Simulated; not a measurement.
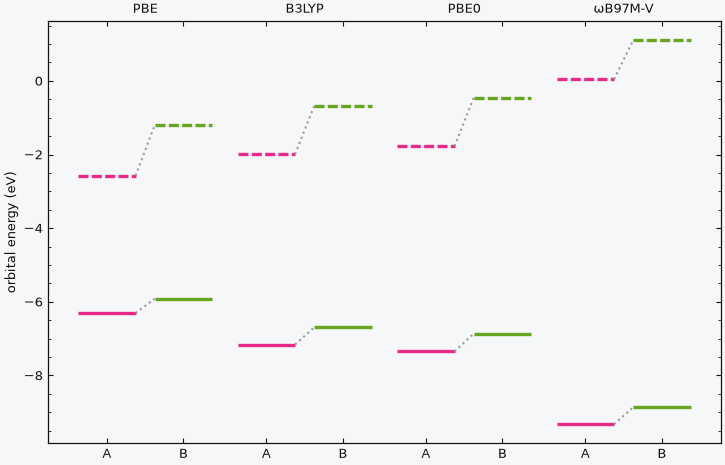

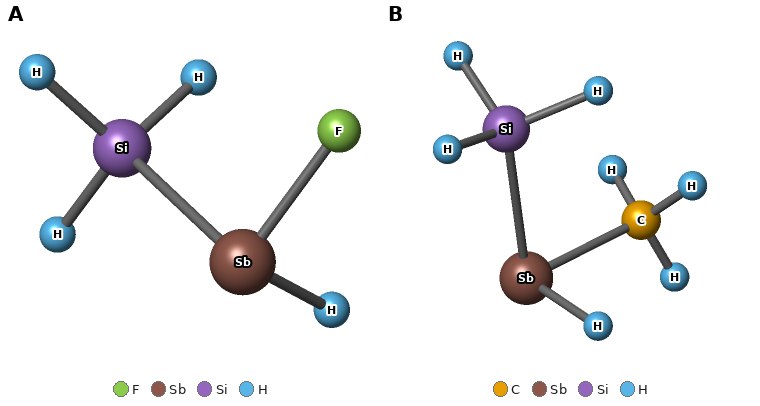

One change: A, SiSbH₄F (SMILES [F][SbH][SiH3]), becomes B, CH₇SbSi (SMILES [CH3][SbH][SiH3]). F on Sb is replaced by CH₃. HOMO (solid) and LUMO (dashed) computed in def2-TZVPP at PBE0-D4/def2-TZVP geometries, both minima by their frequencies, gas phase. Empty levels above zero depend strongly on the basis.

Q: What does the change do to HOMO and LUMO?

A: PBE: the HOMO rises by 0.39 eV, the LUMO rises by 1.38 eV, and the separation goes from 3.73 to 4.72 eV. B3LYP: the HOMO rises by 0.47 eV, the LUMO rises by 1.31 eV, and the separation goes from 5.17 to 6.02 eV. PBE0: the HOMO rises by 0.48 eV, the LUMO rises by 1.31 eV, and the separation goes from 5.58 to 6.41 eV. ωB97M-V: the HOMO rises by 0.46 eV, the LUMO rises by 1.05 eV, and the separation goes from 9.38 to 9.97 eV.

Q: Do the functionals agree on the effect?

A: They agree on the direction for both levels; the HOMO shift lies between 0.39 and 0.48 eV and the LUMO shift between 1.05 and 1.38 eV, while the separations themselves differ by up to 5.6 eV between functionals.

Caveats: core potentials past krypton; spin-orbit coupling is left out, and with Sb it can shift these values.
